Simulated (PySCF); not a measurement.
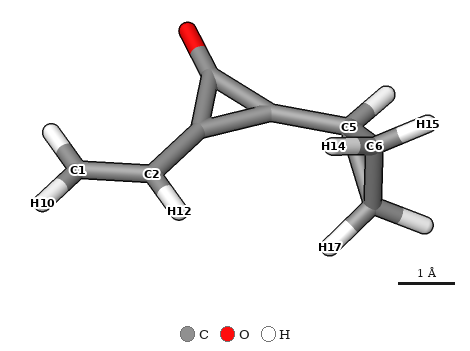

The structure as given in the input (stick view, seen at a tilt; atoms are numbered from 1 in the order of the input).

Excited-state calculation, with input and output: C8H8O

The run: excited-state calculation of C8H8O, SMILES C=Cc1c(C2CC2)c1=O. Method and program: TDDFT SCAN/LANL2DZ, vertical, gas phase, core orbitals frozen in the response (PySCF 2.14.0).

The run did not end well. The geometry comes from this level: GFN2-xTB.

### Input
```
{"job": {"kind": "uv", "xc": "SCAN", "basis": "LANL2DZ", "nstates": 25, "ntriplets": 5, "tda": false, "scf": {"diis": false, "max_cycle": 71}, "max_iter": 2}, "charge": 0, "multiplicity": 1}
C      3.115829    -0.589845    -0.744308
C      1.799367    -0.387265    -0.764775
C      1.066149    -0.065835     0.415382
C     -0.158170     0.205855     0.968586
C     -1.568434     0.354742     0.728543
C     -2.021372     0.938571    -0.595602
C     -2.220430    -0.509158    -0.333449
C      0.996671     0.204126     1.815348
O      1.500104     0.336086     2.894911
H      3.668053    -0.834481    -1.635244
H      3.672185    -0.515718     0.175041
H      1.236314    -0.462949    -1.688468
H     -2.157702     0.596025     1.604611
H     -1.252594     1.235086    -1.292626
H     -2.876890     1.595934    -0.577076
H     -3.216256    -0.872061    -0.131620
H     -1.589821    -1.217083    -0.849165
```

The first line tells a small driver script what to run in PySCF; the rest is the geometry in Å.

Launch command:
```bash
OMP_NUM_THREADS=1 python <driver script> task.json out
```

### Output
```
final grid: 143848 points
cycle   1  E = -384.3221218200  dE =  1.630e+00  |g| = 8.651e-01  |ddm| = 4.974e+00
cycle   2  E = -381.5458013456  dE =  2.776e+00  |g| = 2.824e+00  |ddm| = 4.500e+00
cycle   3  E = -370.6693116366  dE =  1.088e+01  |g| = 5.527e+00  |ddm| = 1.149e+01
cycle   4  E = -341.8807784575  dE =  2.879e+01  |g| = 7.103e+00  |ddm| = 2.123e+01
cycle   5  E = -299.6843966250  dE =  4.220e+01  |g| = 5.825e+00  |ddm| = 1.556e+02
cycle   6  E = -268.8173953341  dE =  3.087e+01  |g| = 8.642e+00  |ddm| = 1.588e+02
cycle   7  E = -257.4364199785  dE =  1.138e+01  |g| = 7.832e+00  |ddm| = 5.593e+01
cycle   8  E = -215.1663912365  dE =  4.227e+01  |g| = 8.171e+00  |ddm| = 1.659e+02
cycle   9  E = -210.5549549762  dE =  4.611e+00  |g| = 8.064e+00  |ddm| = 1.698e+02
cycle  10  E = -210.8391639108  dE = -2.842e-01  |g| = 7.181e+00  |ddm| = 1.723e+02
[... 51 cycles left out ...]
cycle  62  E = -210.8240011452  dE = -3.791e-01  |g| = 7.180e+00  |ddm| = 1.729e+02
cycle  63  E = -210.4449389272  dE =  3.791e-01  |g| = 8.051e+00  |ddm| = 1.729e+02
cycle  64  E = -210.8240011451  dE = -3.791e-01  |g| = 7.180e+00  |ddm| = 1.729e+02
cycle  65  E = -210.4449389271  dE =  3.791e-01  |g| = 8.051e+00  |ddm| = 1.729e+02
cycle  66  E = -210.8240011452  dE = -3.791e-01  |g| = 7.180e+00  |ddm| = 1.729e+02
cycle  67  E = -210.4449389271  dE =  3.791e-01  |g| = 8.051e+00  |ddm| = 1.729e+02
cycle  68  E = -210.8240011452  dE = -3.791e-01  |g| = 7.180e+00  |ddm| = 1.729e+02
cycle  69  E = -210.4449389272  dE =  3.791e-01  |g| = 8.051e+00  |ddm| = 1.729e+02
cycle  70  E = -210.8240011452  dE = -3.791e-01  |g| = 7.180e+00  |ddm| = 1.729e+02
cycle  71  E = -210.4449389272  dE =  3.791e-01  |g| = 8.051e+00  |ddm| = 1.729e+02
SCF not converged, last energy = -210.4449389272
```

### What the run reported

```tsv
quantity	value
outcome	not converged
total energy	−210.444939 hartree
HOMO	−81.71 eV
LUMO	−80.49 eV
dipole moment	403.40 D
hardware	1 CPU thread, shared host
wall time	1.9 min
peak memory	0.53 GiB
```

Some settings of this run were drawn to be unusual or wrong. The run did not converge. At least one of its steps failed, so the values that rest on that step are not results.

Hardware used: one thread of Arm Neoverse V1. The machine was shared with other jobs.
